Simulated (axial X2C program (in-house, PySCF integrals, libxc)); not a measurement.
DbS: relativistic diatomic calculation

- system: DbS, single determinant with Ω = 3/2.
- method: HF, two-component X2C with atomic mean-field Coulomb and Gaunt terms, Db dyall-v3z, S dyall-v3z (cores contracted) (axial X2C program (in-house, PySCF integrals, libxc))

Input file:
```
{"zs": [105, 16], "q": 0, "bas": ["dyall-v3z", "dyall-v3z"], "levels": ["PBE0", "HF", "r2SCAN0", "BP86"], "cc": false, "r0": 2.3, "npts": 10, "nst": 2, "ntry": 6}
```

The line is the task of a batch: nuclear charges, charge, bases, the levels to run, a first guess of the distance and further settings. This report covers HF with spin-orbit coupling. The log is that of the reference distance 2.179 Å.

Hardware: 1 CPU thread, shared host.

The run was one of a batch that the task file lists, launched with:
```bash
python <driver script> task.json out
```

Log:
```
two-component X2C + atomic mean field  HF
basis functions 250  fitting functions 1237  grid points 5080
iter        total energy     max residual
   1     -40029.587230447     1.76e+00
   2     -40029.645855807     1.51e-02
   3     -40029.649434578     5.68e-03
   4     -40029.651706102     4.10e-03
   5     -40029.653439077     4.16e-03
   6     -40029.654811463     4.25e-03
   7     -40029.656623698     4.29e-03
   8     -40029.663921941     3.22e-03
   9     -40029.666823125     1.41e-03
  10     -40029.667035229     1.33e-03
  11     -40029.667371171     7.84e-04
  12     -40029.667455035     4.82e-04
  13     -40029.667494497     4.87e-04
  14     -40029.667507789     4.87e-04
  15     -40029.667525560     2.77e-04
  16     -40029.667531437     9.81e-05
  17     -40029.667532090     5.13e-05
  18     -40029.667532296     2.64e-05
  19     -40029.667532386     1.52e-05
  20     -40029.667532418     8.53e-06
  21     -40029.667532431     3.40e-06
  22     -40029.667532435     1.57e-06
  23     -40029.667532435     7.98e-07
converged
one-electron -54821.80017019  Coulomb 15077.27558246  exact exchange -643.83877290  xc functional 0.00000000  nuclear repulsion 407.99344394  atomic mean-field constant -49.29761574
```

The points of the curve:

| R (Å) | E (hartree) | dipole (D; origin at the first atom, positive when the second is positive) | highest filled (eV) | lowest empty (eV) |
| --- | --- | --- | --- | --- |
| 2.048 | −40029.651401 | −3.08 | −8.11 | 0.38 |
| 2.114 | −40029.662828 | −3.49 | −8.26 | 0.30 |
| 2.179 | −40029.667532 | −3.90 | −8.40 | 0.22 |
| 2.255 | −40029.666515 | −4.37 | −8.54 | 0.11 |
| 2.332 | −40029.660347 | −4.80 | −8.61 | 0.00 |
| 2.430 | −40029.647368 | −5.19 | −8.51 | −0.14 |

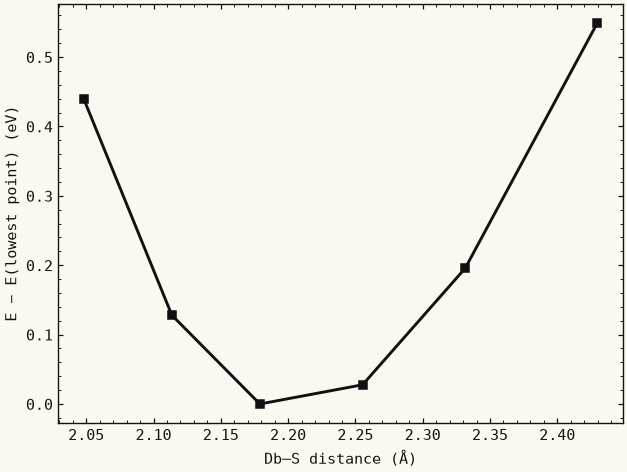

*Energy at 6 bond lengths, for one set of occupations held fixed; the line joins the points.*

A polynomial of degree 4 through 6 points gives rₑ = 2.204 Å, ωₑ = 534.0 cm⁻¹, ωₑxₑ = 1.3 cm⁻¹ and Bₑ = 0.1215 cm⁻¹. The minimum lies 3.92 eV below Db + S, each computed as one determinant at the same level.

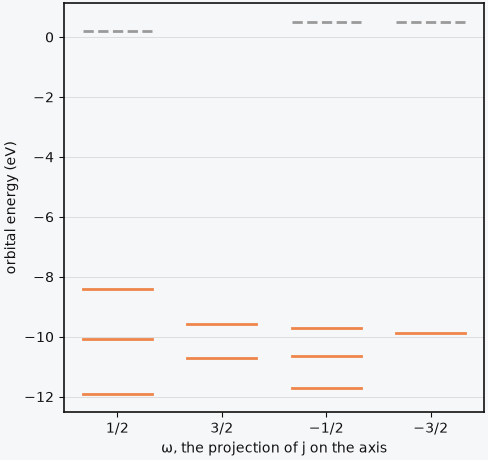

*Orbital energies near the frontier at 2.18 Å, filled (solid) and empty (dashed).*

The highest filled spinor (1/2; 44 % Db p, 36 % Db s) lies at −8.40 eV, the lowest empty one (1/2; 39 % Db p, 31 % Db s) at 0.22 eV.

Results in brief:

```tsv
quantity	value
outcome	converged
bond length rₑ	2.204 Å
ωₑ	534.0 cm⁻¹
energy at the minimum	−40029.66788 hartree
depth below the fragments	3.92 eV
wall time	23 s
```

Notes:

Hartree–Fock lacks correlation, so it usually binds too weakly. Caveats: 6 of the 10 points asked for were kept.
